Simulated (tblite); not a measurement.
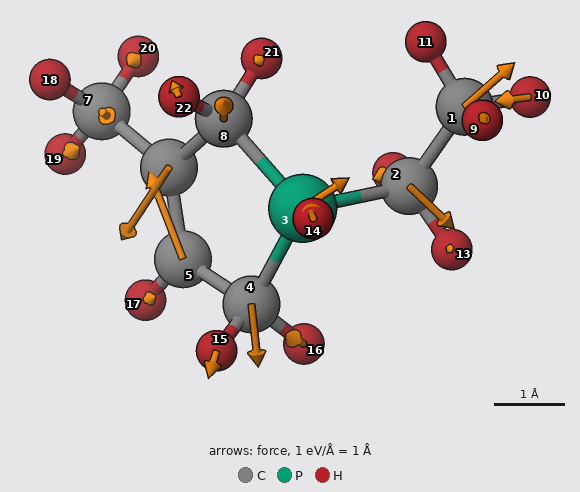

Starting geometry of C$_{7}$H$_{14}$P (charge +1) with the computed forces as orange arrows. The picture is a ball-and-stick view, seen at a tilt.

These are results of GFN2-xTB geometry optimisation, gas phase (tblite 0.8.0), not measurements. 

Question: What follows when this structure is relaxed?

Answer: It isn't relaxed: the largest force vector, on a C atom, is 1.69 eV/Å. The final displacements have little in common with the starting forces (cosine between the two patterns 0.18). The atom that moves furthest after the best rigid fit is an H atom (0.34 Å). Largest moves by element: H 0.34 Å, P 0.21 Å, C 0.21 Å. Near-neighbour distances that change, for instance: H–P 1.419 → 1.380 Å, C–C 1.490 → 1.522 Å, C–P 1.789 → 1.820 Å, C–C 1.344 → 1.326 Å. Among the angles between lasting bonds that change: C–P–C 104.2° → 113.5°, C–P–H 115.0° → 108.5°, C–P–H 116.9° → 111.5°. After 100 geometry steps the energy has fallen by 5.80 kcal/mol.
